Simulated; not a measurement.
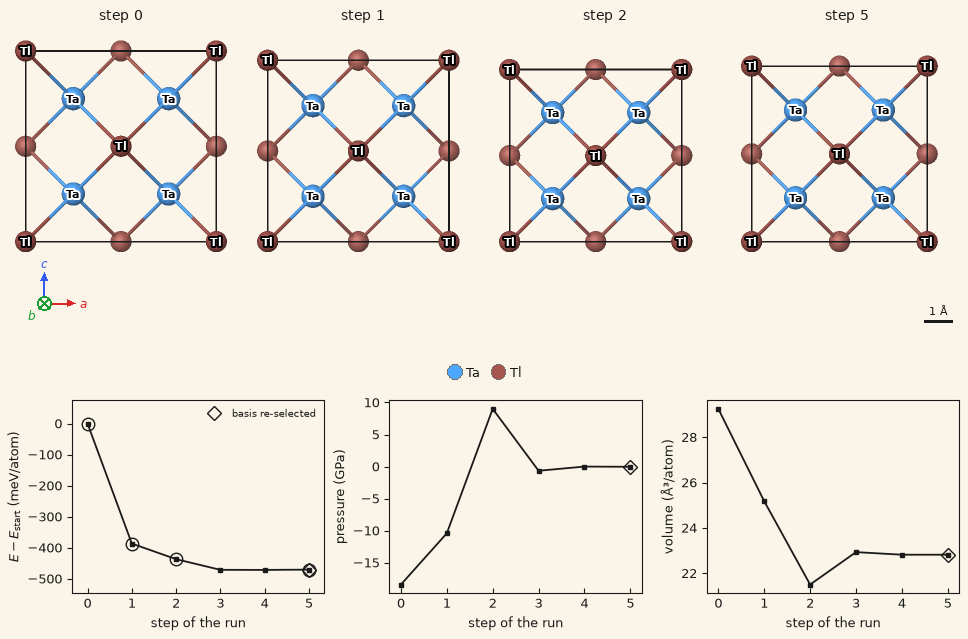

Frames of a relaxation of solid Ta2Tl (a generated structure, set up in Fm-3m) (coarse preliminary run), marked on the history of the run. The picture is a ball-and-stick view of the conventional cell (4 times the calculation's cell), seen along the b axis. Lengths and directions refer to the drawn axes.

Level of theory: DFT PBE, scalar-relativistic, plane waves, PAW. (plane-wave cutoff 420 eV; k-point mesh 4 × 4 × 4; occupations gaussian; smearing width 0.1 eV; no spin polarisation; cell and atoms relaxed; force threshold 0.04 eV/Å; at most 70 steps)

Question: What happens along the run?

Answer: After 4 accepted moves (5 points after the start) the energy has fallen by 471 meV per atom. All forces vanish by symmetry, so only the cell relaxes. Pressure: −18.42 GPa at the start and −0.04 GPa at the end. The SCF was repeated once at an unchanged geometry on a basis and grid sized afresh for the cell, which shifted the energy by 0.9 meV per atom at most. The atoms keep their places relative to the cell (all moves are under 0.005 Å). The volume changes by −22.0 %, with a = b = c 7.054 → 6.493 Å (−7.9 %). Near-neighbour distances that change, for instance: Ta–Ta 3.527 → 3.247 Å, Ta–Tl 3.054 → 2.812 Å. The space group stays Fm-3m (No. 225). The run took 6.1 s on 1 thread of Intel(R) Xeon(R) Platinum 8375C CPU @ 2.90GHz (Ice Lake), on a shared host, peak memory 0.45 GiB. Energy changes below include the shifts from bases selected anew. From step 0 to 1: volume −13.9 %, energy −387 meV per atom. From step 1 to 2: volume −14.6 %, energy −50.2 meV per atom. From step 2 to 5: volume +6.1 %, energy −33.7 meV per atom.

| step | E − E(0), meV/atom | pressure, GPa | volume, Å³/atom | note |
| --- | --- | --- | --- | --- |
| 0 | 0.00 | -18.42 | 29.247 |  |
| 1 | -386.74 | -10.42 | 25.175 |  |
| 2 | -436.99 | 9.00 | 21.500 |  |
| 3 | -471.31 | -0.66 | 22.930 |  |
| 4 | -471.58 | -0.01 | 22.816 |  |
| 5 | -470.69 | -0.04 | 22.816 | same geometry, new basis |
